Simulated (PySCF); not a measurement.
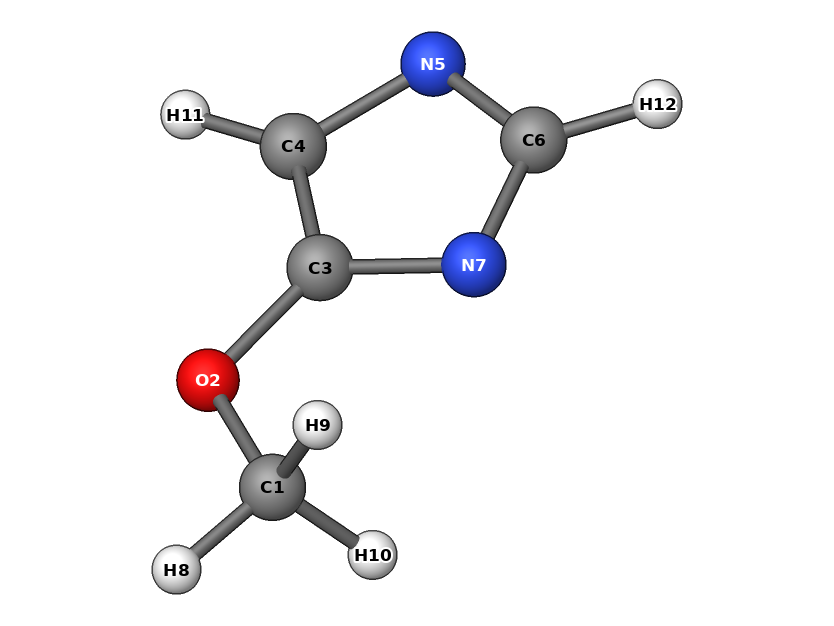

The questions are on isotropic NMR shieldings of the N atoms. State: charge −1, singlet. Geometry: an end point of a reaction path computed with GFN2-xTB. Method: GIAO PBE0/pcSseg-1 NMR shielding, non-relativistic, gas phase (PySCF 2.14.0).

Give the isotropic NMR shieldings of the N atoms atom by atom.

```
atom  σ (ppm)
  N5    −21.3
  N7      7.7
```

Run time: the PBE0/pcSseg-1 NMR shielding run behind this (12 atoms in its input) needed 10 s on one thread of Arm Neoverse V2, with a peak memory of 0.69 GiB. The host was shared, so the time is rough.
